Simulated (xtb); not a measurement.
**Run report: C$_{5}$H$_{7}$, frequency calculation (part 1 of 2)**

C$_{5}$H$_{7}$, multiplicity 2, computed with GFN2-xTB (xtb 6.7.1).

The geometry was optimised with GFN2-xTB.

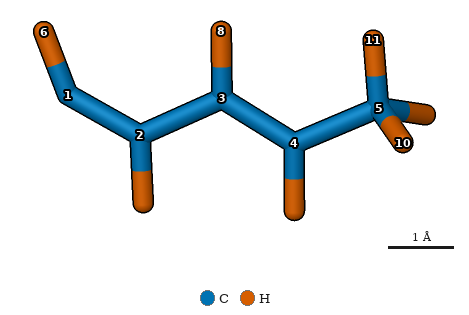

Fig. 1: The structure (stick view, seen at a tilt; atoms are numbered from 1 in the order of the input).

Input (struc.tmol):
```
$coord
     -4.469769202577     -0.716886502638      3.152365532056  c
     -2.091511080213     -0.913474711383      2.571463721346  c
     -0.902854450562      0.051646214986      0.263692383430  c
      1.545285743890     -0.204260496811     -0.233513457220  c
      2.805336226529      0.757761278714     -2.562052885245  c
     -6.153798638538      0.055198900100      2.363537155853  h
     -0.795952643692     -1.861380232756      3.849750061088  h
     -2.140625062192      1.007526380605     -1.052180608930  h
      2.764952779246     -1.165186231183      1.099310378479  h
      4.294723871653      2.091152032250     -2.063958873316  h
      1.460418143633      1.695632354365     -3.800125853055  h
      3.683794312823     -0.797672294466     -3.588287554484  h
$end
```

File .CHRG:
```
0
```

File .UHF:
```
1
```

File detailed.inp:
```
$hess
   step=0.05
$end
```

Run as:
```bash
xtb struc.tmol -I detailed.inp --hess | tee out.txt
```

Log:
```
* xtb version 6.7.1
   ID    Z sym.   atoms
    1    6 c      1-5
    2    1 h      6-12

           -------------------------------------------------
          |                Calculation Setup                |
           -------------------------------------------------

          program call               : xtb struc.tmol -I detailed.inp --hess
          coordinate file            : struc.tmol
          omp threads                :                     1

           -------------------------------------------------
          |                 G F N 2 - x T B                 |
           -------------------------------------------------

      * Hamiltonian:
        H0-scaling (s, p, d)           1.850000    2.230000    2.230000
        zeta-weighting                 0.500000
      * Dispersion:
        s8                             2.700000
        a1                             0.520000
        a2                             5.000000
        s9                             5.000000
      * Repulsion:
        kExp                           1.500000    1.000000
        rExp                           1.000000
      * Coulomb:
        alpha                          2.000000
        third order                    shell-resolved
        anisotropic                    true
        a3                             3.000000
        a5                             4.000000
        cn-shift                       1.200000
        cn-exp                         4.000000
        max-rad                        5.000000

          ...................................................
          :                      SETUP                      :
          :.................................................:
          :  # basis functions                  27          :
          :  # atomic orbitals                  27          :
          :  # shells                           17          :
          :  # electrons                        27          :
          :  max. iterations                   250          :
          :  Hamiltonian                  GFN2-xTB          :
          :  restarted?                      false          :
          :  GBSA solvation                  false          :
          :  PC potential                    false          :
          :  electronic temp.          300.0000000     K    :
          :  accuracy                    1.0000000          :
          :  -> integral cutoff          0.2500000E+02      :
          :  -> integral neglect         0.1000000E-07      :
          :  -> SCF convergence          0.1000000E-05 Eh   :
          :  -> wf. convergence          0.1000000E-03 e    :
          :  Broyden damping             0.4000000          :
          :  net charge                          0          :
          :  unpaired electrons                  1          :
          ...................................................

 iter      E             dE          RMSdq      gap      omega  full diag
   1    -14.3670336 -0.143670E+02  0.464E+00    2.36       0.0  T
   2    -14.3825029 -0.154693E-01  0.273E+00    2.13       1.0  T
   3    -14.3731665  0.933641E-02  0.117E+00    2.52       1.0  T
   4    -14.3833169 -0.101505E-01  0.464E-01    2.14       1.0  T
   5    -14.3849080 -0.159108E-02  0.936E-02    2.25       1.0  T
   6    -14.3849555 -0.474938E-04  0.646E-02    2.23       1.0  T
   7    -14.3849819 -0.263391E-04  0.244E-02    2.24       1.2  T
   8    -14.3849821 -0.287888E-06  0.251E-03    2.24      11.5  T
   9    -14.3849822 -0.252589E-07  0.124E-03    2.24      23.2  T
  10    -14.3849822 -0.193448E-08  0.349E-04    2.24      82.7  T
  11    -14.3849822 -0.698963E-09  0.808E-05    2.24     357.3  T

   *** convergence criteria satisfied after 11 iterations ***

         #    Occupation            Energy/Eh            Energy/eV
      -------------------------------------------------------------
         1        2.0000           -0.6270412             -17.0627
       ...           ...                  ...                  ...
         8        2.0000           -0.4882578             -13.2862
         9        2.0000           -0.4583581             -12.4726
        10        2.0000           -0.4513094             -12.2808
        11        2.0000           -0.4395935             -11.9619
        12        2.0000           -0.4371371             -11.8951
        13        2.0000           -0.3775706             -10.2742
        14        1.0000           -0.3169193              -8.6238 (HOMO)
        15                         -0.2346179              -6.3843 (LUMO)
        16                         -0.1346907              -3.6651
        17                          0.1049390               2.8555
        18                          0.1261781               3.4335
        19                          0.1523827               4.1465
       ...                                ...                  ...
        27                          0.7700509              20.9542
      -------------------------------------------------------------
                  HL-Gap            0.0823014 Eh            2.2395 eV
             Fermi-level           -0.3115068 Eh           -8.4765 eV

 SCC (total)                   0 d,  0 h,  0 min,  0.006 sec
 SCC setup                      ...        0 min,  0.000 sec (  1.876%)
 Dispersion                     ...        0 min,  0.000 sec (  1.204%)
 classical contributions        ...        0 min,  0.000 sec (  0.393%)
 integral evaluation            ...        0 min,  0.001 sec ( 11.494%)
 iterations                     ...        0 min,  0.003 sec ( 49.275%)
 molecular gradient             ...        0 min,  0.002 sec ( 32.998%)
 printout                       ...        0 min,  0.000 sec (  2.592%)

         :::::::::::::::::::::::::::::::::::::::::::::::::::::
         ::                     SUMMARY                     ::
         :::::::::::::::::::::::::::::::::::::::::::::::::::::
         :: total energy             -14.113458450409 Eh    ::
         :: gradient norm              0.000073613012 Eh/a0 ::
         :: HOMO-LUMO gap              2.239534634587 eV    ::
         ::.................................................::
         :: SCC energy               -14.384984267334 Eh    ::
         :: -> isotropic ES            0.002453891255 Eh    ::
         :: -> anisotropic ES          0.002612237642 Eh    ::
         :: -> anisotropic XC          0.013060851147 Eh    ::
         :: -> dispersion             -0.005867044053 Eh    ::
         :: repulsion energy           0.271525816924 Eh    ::
         :: add. restraining           0.000000000000 Eh    ::
         :: total charge               0.000000000000 e     ::
         :::::::::::::::::::::::::::::::::::::::::::::::::::::

           -------------------------------------------------
          |                Numerical Hessian                |
           -------------------------------------------------
step length          :   0.05000
SCC accuracy         :   0.30000
Hessian scale factor :   1.00000
frozen atoms in %    :   0.00000    0
RMS gradient         :   0.00007
estimated CPU  time      0.01 min

writing file <hessian>.

 projected vibrational frequencies (cm⁻¹)
eigval :       -0.00    -0.00    -0.00     0.00     0.00     0.00
eigval :      101.65   162.58   196.56   241.31   400.88   468.25
eigval :      578.73   736.87   741.33   910.93   951.22   998.12
eigval :     1028.82  1088.66  1114.66  1193.26  1272.81  1286.11
eigval :     1397.69  1473.37  1479.14  1656.29  1701.10  2985.32
eigval :     2992.64  3008.30  3039.28  3052.67  3066.80  3187.34
           -------------------------------------------------
          |                Property Printout                |
           -------------------------------------------------

    * Orbital Energies and Occupations

         #    Occupation            Energy/Eh            Energy/eV
      -------------------------------------------------------------
         1        2.0000           -0.6270406             -17.0626
         2        2.0000           -0.6117671             -16.6470
         3        2.0000           -0.5902158             -16.0606
         4        2.0000           -0.5490185             -14.9396
         5        2.0000           -0.5398373             -14.6897
         6        2.0000           -0.5047513             -13.7350
         7        2.0000           -0.4903570             -13.3433
         8        2.0000           -0.4882574             -13.2862
         9        2.0000           -0.4583577             -12.4725
        10        2.0000           -0.4513089             -12.2807
        11        2.0000           -0.4395930             -11.9619
        12        2.0000           -0.4371369             -11.8951
        13        2.0000           -0.3775698             -10.2742
        14        1.0000           -0.3169183              -8.6238 (HOMO)
        15                         -0.2346171              -6.3843 (LUMO)
        16                         -0.1346902              -3.6651
        17                          0.1049393               2.8555
        18                          0.1261786               3.4335
        19                          0.1523831               4.1466
        20                          0.1756290               4.7791
        21                          0.2010590               5.4711
        22                          0.2159898               5.8774
        23                          0.2355392               6.4093
        24                          0.3350982               9.1185
        25                          0.4027090              10.9583
       ...                                ...                  ...
        27                          0.7700515              20.9542
      -------------------------------------------------------------
                  HL-Gap            0.0823012 Eh            2.2395 eV
             Fermi-level           -0.3115059 Eh           -8.4765 eV

     #   Z          covCN         q      C6AA      α(0)
     1   6 c        1.915    -0.112    34.230     9.449
     2   6 c        2.892    -0.025    28.622     8.771
     3   6 c        2.896    -0.036    28.906     8.815
     4   6 c        2.891    -0.032    28.807     8.800
     5   6 c        3.756    -0.103    22.521     6.766
     6   1 h        0.927     0.054     2.273     2.358
     7   1 h        0.925     0.053     2.287     2.365
     8   1 h        0.925     0.033     2.544     2.494
     9   1 h        0.925     0.035     2.523     2.484
    10   1 h        0.925     0.047     2.356     2.400
    11   1 h        0.925     0.041     2.437     2.441
    12   1 h        0.925     0.047     2.356     2.400

 Mol. C6AA /au·bohr⁶  :       1405.718173
 Mol. C8AA /au·bohr⁸  :      32779.280020
 Mol. α(0) /au        :         59.543960

Wiberg/Mayer (AO) data.
largest (>0.10) Wiberg bond orders for each atom

 ---------------------------------------------------------------------------
     #   Z sym  total        # sym  WBO       # sym  WBO       # sym  WBO
```

Timing: the xtb run behind this (12 atoms in its input) needed 0.44 s of wall time on one thread of Intel Xeon at 2.7 GHz. The host was shared with other jobs.
